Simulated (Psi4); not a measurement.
**Geometry relaxation, with input and output: BF (part 1 of 4)**

- system: BF (13768-60-0), SMILES [B]F
- method: HF/aug-pcseg-0, RHF (Psi4 1.11)

The geometry comes from this level: PBE0-D4/def2-TZVP.

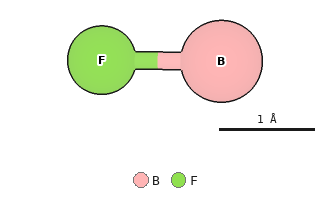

**Figure 1.** The structure as given in the input (ball-and-stick view, seen on its broad side).

The input (job.py):
```python
import psi4

psi4.set_memory('1600 MB')
psi4.set_num_threads(1)
psi4.set_output_file('run.log', False)

molecule = psi4.geometry("""
0 1
B      0.000000     0.000000    -0.009350
F      0.000000     0.000000     1.253740
units angstrom
symmetry c1
""")

psi4.set_options(dict(basis='aug-pcseg-0', puream=True, scf_type='pk', g_convergence='gau_tight', geom_maxiter=50))

e_tot, wfn = psi4.optimize('scf', molecule=molecule, return_wfn=True)
print('E =', round(e_tot, 9))
molecule.save_xyz_file('final.xyz', False)
```

Hardware: 1 thread of Intel Xeon @ 2.70GHz, 189 GiB of memory available, shared host.

Launched with:
```bash
python job.py
```

What the program printed:
```
-----------------------------------------

    			 OPTKING 3.0: for geometry optimizations

    			        with contributions from

    			-----------------------------------------

		 -- Optimization Parameters --
	GEOM_MAXITER                   =              50
	ALG_GEOM_MAXITER               =              50
	PRINT                          =               1
	OPT_TYPE                       =             MIN
	STEP_TYPE                      =             RFO
	PROGRAM                        =            PSI4
	STEEPEST_DESCENT_TYPE          =         OVERLAP
	CONJUGATE_GRADIENT_TYPE        =        FLETCHER
	OPT_COORDINATES                =        INTERNAL
	RFO_FOLLOW_ROOT                =           False
	RFO_ROOT                       =               0
	ACCEPT_SYMMETRY_BREAKING       =           False
	DYNAMIC_LVL                    =               0
	DYNAMIC_LVL_MAX                =               0
	IRC_STEP_SIZE                  =             0.2
	IRC_DIRECTION                  =         FORWARD
	IRC_POINTS                     =              20
	IRC_MODE                       =          NORMAL
	IRC_CONVERGENCE                =            -0.7
	INTRAFRAG_STEP_LIMIT           =             0.5
	INTRAFRAG_STEP_LIMIT_MIN       =           0.001
	INTRAFRAG_STEP_LIMIT_MAX       =             1.0
	INTERFRAG_STEP_LIMIT           =             0.5
	INTERFRAG_STEP_LIMIT_MIN       =           0.001
	INTERFRAG_STEP_LIMIT_MAX       =             1.0
	ENSURE_BT_CONVERGENCE          =           False
	SIMPLE_STEP_SCALING            =           False
	CONSECUTIVE_BACKSTEPS          =               0
	RFO_NORMALIZATION_MAX          =             100
	RSRFO_ALPHA_MAX                =     100000000.0
	PRINT_TRAJECTORY_XYZ_FILE      =           False
	WRITE_TRAJECTORY               =           False
	FROZEN_DISTANCE                =
	FRO
gradient() will perform analytic gradient computation.

   => Loading Basis Set <=

    Name: AUG-PCSEG-0
    Role: ORBITAL
    Keyword: BASIS

         ---------------------------------------------------------
                                   SCF
                              RHF Reference
                        1 Threads,   1525 MiB Core
         ---------------------------------------------------------

  ==> Geometry <==

    Molecular point group: c1
    Full point group: C_inf_v

    Geometry (in Angstrom), charge = 0, multiplicity = 1:

       Center              X                  Y                   Z               Mass
    ------------   -----------------  -----------------  -----------------  -----------------
         B            0.000000000000     0.000000000000    -0.799684288877    11.009305360000
         F            0.000000000000     0.000000000000     0.463405711123    18.998403162730

  Running in c1 symmetry.

  Rotational constants: A = ************  B =      1.51595  C =      1.51595 [cm^-1]
  Rotational constants: A = ************  B =  45446.91637  C =  45446.91637 [MHz]
  Nuclear repulsion =   18.852951476260600

  Charge       = 0
  Multiplicity = 1
  Electrons    = 14
  Nalpha       = 7
  Nbeta        = 7

  ==> Algorithm <==

  SCF Algorithm Type is PK.
  DIIS enabled.
  MOM disabled.
  Fractional occupation disabled.
  Guess Type is SAD.
  Energy threshold   = 1.00e-08
  Density threshold  = 1.00e-08
  Integral threshold = 1.00e-12

  ==> Primary Basis <==

  Basis Set: AUG-PCSEG-0
    Blend: AUG-PCSEG-0
    Number of shells: 14
    Number of basis functions: 26
    Number of Cartesian functions: 26
    Spherical Harmonics?: true
    Max angular momentum: 1

  ==> Integral Setup <==

  Using in-core PK algorithm.
   Calculation information:
      Number of atoms:                   2
      Number of AO shells:              14
      Number of primitives:             22
      Number of atomic orbitals:        26
      Number of basis functions:        26

      Integral cutoff                 1.00e-12
      Number of threads:                 1

  Performing in-core PK
  Using 123552 doubles for integral storage.
  We computed 5565 shell quartets total.
  Whereas there are 5565 unique shell quartets.

  ==> DiskJK: Disk-Based J/K Matrices <==

    J tasked:                  Yes
    K tasked:                  Yes
    wK tasked:                  No
    Memory [MiB]:             1144
    Schwarz Cutoff:          1E-12

  Minimum eigenvalue in the overlap matrix is 2.1936361194E-03.
  Reciprocal condition number of the overlap matrix is 5.3081282357E-04.
    Using symmetric orthogonalization.

  ==> Pre-Iterations <==

  SCF Guess: Superposition of Atomic Densities via on-the-fly atomic UHF (no occupation information).

   -------------------------
    Irrep   Nso     Nmo
   -------------------------
     A         26      26
   -------------------------
    Total      26      26
   -------------------------

  ==> Iterations <==

                        Total Energy        Delta E     RMS |[F,P]|

   @RHF iter SAD:  -123.06448441395175   -1.23064e+02   0.00000e+00
   @RHF iter   1:  -123.72809230180781   -6.63608e-01   9.67834e-03 DIIS/ADIIS
   @RHF iter   2:  -123.74111537125373   -1.30231e-02   6.18670e-03 DIIS/ADIIS
 [-0.00000000 -0.00000000 -0.08428287]]
	   0.785818

	         Geometry (au)                                       Gradient (au)
   0.0000000000   0.0000000000  -1.5111842928		   0.0000000000   0.0000000000   0.0842828675
   0.0000000000   0.0000000000   0.8757098790		  -0.0000000000  -0.0000000000  -0.0842828675

	        --- Internal Coordinate Step in ANG or DEG, aJ/ANG or AJ/DEG ---
	-------------------------------------------------------------------------------
	           Coordinate      Previous         Force          Change          New
	           ----------      --------        ------          ------        ------
	               R(1,2)       1.26309        0.69438        0.05612       1.31921
	-------------------------------------------------------------------------------

	                            ===> Fragment 1 <==

	 Z (Atomic Numbers)          Masses                          Geom
	       5.000000            11.009305          0.00000000  0.00000000 -1.56420865
	       9.000000            18.998403          0.00000000  0.00000000  0.92873423

	 - Coordinate -           - BOHR/RAD -       - ANG/DEG -
	 R(1,2)           =         2.492943           1.319209

	                                 ==> Convergence Check <==

	Measures of convergence in internal coordinates in au.

	Criteria marked as inactive (o), active & met (*), and active & unmet ( ).

	----------------------------------------------------------------------------------------------~
	   Step    Total Energy     Delta E     Max Force     RMS Force      Max Disp      RMS Disp   ~
	----------------------------------------------------------------------------------------------~
	  Convergence Criteria              o    1.50e-05 *    1.00e-05 *    6.00e-05 *    4.00e-05 *~
	----------------------------------------------------------------------------------------------~
	     1    -123.74863586   -1.24e+02 o    8.43e-02      8.43e-02      1.06e-01      1.06e-01    ~
	----------------------------------------------------------------------------------------------

 [ 0.00000000  0.00000000 -0.02206339]]

 	   0.586707

	   0.586707

	         Geometry (au)                                       Gradient (au)
   0.0000000000   0.0000000000  -1.5783255756		  -0.0000000000  -0.0000000000   0.0220633946
   0.0000000000   0.0000000000   0.9146173007		   0.0000000000   0.0000000000  -0.0220633946

	Current energy:      -123.7541051963
	Energy change for the previous step:
		Actual       :        -0.0054693320
		Projected    :        -0.0044690445

	        --- Internal Coordinate Step in ANG or DEG, aJ/ANG or AJ/DEG ---
	-------------------------------------------------------------------------------
	           Coordinate      Previous         Force          Change          New
	           ----------      --------        ------          ------        ------
	               R(1,2)       1.31921        0.18177        0.01987       1.33908
	-------------------------------------------------------------------------------

	                            ===> Fragment 1 <==

	 Z (Atomic Numbers)          Masses                          Geom
	       5.000000            11.009305          0.00000000  0.00000000 -1.59710181
	       9.000000            18.998403          0.00000000  0.00000000  0.93339354

	 - Coordinate -           - BOHR/RAD -       - ANG/DEG -
	 R(1,2)           =         2.530495           1.339080

	                                 ==> Convergence Check <==

	Measures of convergence in internal coordinates in au.

	Criteria marked as inactive (o), active & met (*), and active & unmet ( ).

	----------------------------------------------------------------------------------------------
	   Step    Total Energy     Delta E     Max Force     RMS Force      Max Disp      RMS Disp
	----------------------------------------------------------------------------------------------
	  Convergence Criteria              o    1.50e-05 *    1.00e-05 *    6.00e-05 *    4.00e-05 *
	----------------------------------------------------------------------------------------------
	     2    -123.75410520   -5.47e-03 o    2.21e-02      2.21e-02      3.76e-02      3.76e-02    ~
	----------------------------------------------------------------------------------------------

 [-0.00000000  0.00000000 -0.00429408]]

 	   0.557020

	   0.557020

	         Geometry (au)                                       Gradient (au)
   0.0000000000   0.0000000000  -1.6021006985		   0.0000000000  -0.0000000000   0.0042940806
   0.0000000000   0.0000000000   0.9283946475		  -0.0000000000   0.0000000000  -0.0042940806

	Current energy:      -123.7545938327
	Energy change for the previous step:
		Actual       :        -0.0004886364
		Projected    :        -0.0004142675

	        --- Internal Coordinate Step in ANG or DEG, aJ/ANG or AJ/DEG ---
	-------------------------------------------------------------------------------
	           Coordinate      Previous         Force          Change          New
	           ----------      --------        ------          ------        ------
	               R(1,2)       1.33908        0.03538        0.00408       1.34316
	-------------------------------------------------------------------------------

	                            ===> Fragment 1 <==

	 Z (Atomic Numbers)          Masses                          Geom
	       5.000000            11.009305          0.00000000  0.00000000 -1.60595498
	       9.000000            18.998403          0.00000000  0.00000000  0.93224893

	 - Coordinate -           - BOHR/RAD -       - ANG/DEG -
	 R(1,2)           =         2.538204           1.343160

	                                 ==> Convergence Check <==

	Measures of convergence in internal coordinates in au.

	Criteria marked as inactive (o), active & met (*), and active & unmet ( ).

	----------------------------------------------------------------------------------------------
	   Step    Total Energy     Delta E     Max Force     RMS Force      Max Disp      RMS Disp
	----------------------------------------------------------------------------------------------
	  Convergence Criteria              o    1.50e-05 *    1.00e-05 *    6.00e-05 *    4.00e-05 *
	----------------------------------------------------------------------------------------------
	     3    -123.75459383   -4.89e-04 o    4.29e-03      4.29e-03      7.71e-03      7.71e-03    ~
	----------------------------------------------------------------------------------------------

 [-0.00000000 -0.00000000 -0.00088847]]

 	   0.551150

	   0.551150

	         Geometry (au)                                       Gradient (au)
   0.0000000000   0.0000000000  -1.6069811222		   0.0000000000   0.0000000000   0.0008884706
   0.0000000000   0.0000000000   0.9312227839		  -0.0000000000  -0.0000000000  -0.0008884706

	Current energy:      -123.7546137566
	Energy change for the previous step:
		Actual       :        -0.0000199239
		Projected    :        -0.0000165506

	        --- Internal Coordinate Step in ANG or DEG, aJ/ANG or AJ/DEG ---
	-------------------------------------------------------------------------------
	           Coordinate      Previous         Force          Change          New
	           ----------      --------        ------          ------        ------
	               R(1,2)       1.34316        0.00732        0.00085       1.34401
	-------------------------------------------------------------------------------

	                            ===> Fragment 1 <==

	 Z (Atomic Numbers)          Masses                          Geom
	       5.000000            11.009305          0.00000000  0.00000000 -1.60778714
	       9.000000            18.998403          0.00000000  0.00000000  0.93202880

	 - Coordinate -           - BOHR/RAD -       - ANG/DEG -
	 R(1,2)           =         2.539816           1.344013

	                                 ==> Convergence Check <==

	Measures of convergence in internal coordinates in au.

	Criteria marked as inactive (o), active & met (*), and active & unmet ( ).

	----------------------------------------------------------------------------------------------
	   Step    Total Energy     Delta E     Max Force     RMS Force      Max Disp      RMS Disp
	----------------------------------------------------------------------------------------------
	  Convergence Criteria              o    1.50e-05 *    1.00e-05 *    6.00e-05 *    4.00e-05 *
	----------------------------------------------------------------------------------------------
	     4    -123.75461376   -1.99e-05 o    8.88e-04      8.88e-04      1.61e-03      1.61e-03    ~
	----------------------------------------------------------------------------------------------

:22:20:14,84 INFO     [psi4.driver.driver:647] Return gradient(): -123.75461462240798
:22:20:14,84 INFO     [psi4.driver.driver:648] [[ 0.00000000  0.00000000  0.00018630]
 [-0.00000000 -0.00000000 -0.00018630]]
:22:20:14,87 INFO     [psi4.optking.history:270] 	Performing BFGS update.
:22:20:14,87 INFO     [psi4.optking.history:281] 	Using 4 previous steps for update.
:22:20:14,87 INFO     [psi4.optking.history:318] 	Steps to be used in Hessian update:  4 3 2 1

:22:20:14,88 INFO     [psi4.optking.history:419] 	Updated Hessian (in au)
 	   0.549932

:22:20:14,88 INFO     [psi4.optking.molsys:949] Projected (PHP) Hessian matrix
	   0.549932

:22:20:14,88 INFO     [psi4.optking.opt_helper:183]
	         Geometry (au)                                       Gradient (au)
   0.0000000000   0.0000000000  -1.6080017238		   0.0000000000   0.0000000000   0.0001863020
   0.0000000000   0.0000000000   0.9318142080		  -0.0000000000  -0.0000000000  -0.0001863020

:22:20:14,88 INFO     [psi4.optking.stepAlgorithms:368] 	Current Step Report

	Current energy:      -123.7546146224
	Energy change for the previous step:
		Actual       :        -0.0000008658
		Projected    :        -0.0000007161

:22:20:14,88 INFO     [psi4.optking.stepAlgorithms:371] 	Energy ratio =    1.20904
:22:20:14,89 INFO     [psi4.optking.stepAlgorithms:929] 	Using RFO solution 1.
:22:20:14,89 INFO     [psi4.optking.displace:100] 	Determining Cartesian step for fragment 1.
:22:20:14,89 INFO     [psi4.optking.displace:415] 	Successfully converged to displaced geometry.
:22:20:14,89 INFO     [psi4.optking.displace:416] 	RMS(dx):  0.000e+00 	Max(dx):  0.000e+00 	RMS(dq):  0.000e+00
:22:20:14,90 INFO     [psi4.optking.displace:172]
```

Timing: the Psi4 run behind this (2 atoms in its input) needed 4.2 s of wall time on one thread of Intel Xeon at 2.7 GHz. The machine was shared with other jobs, which can slow a run.
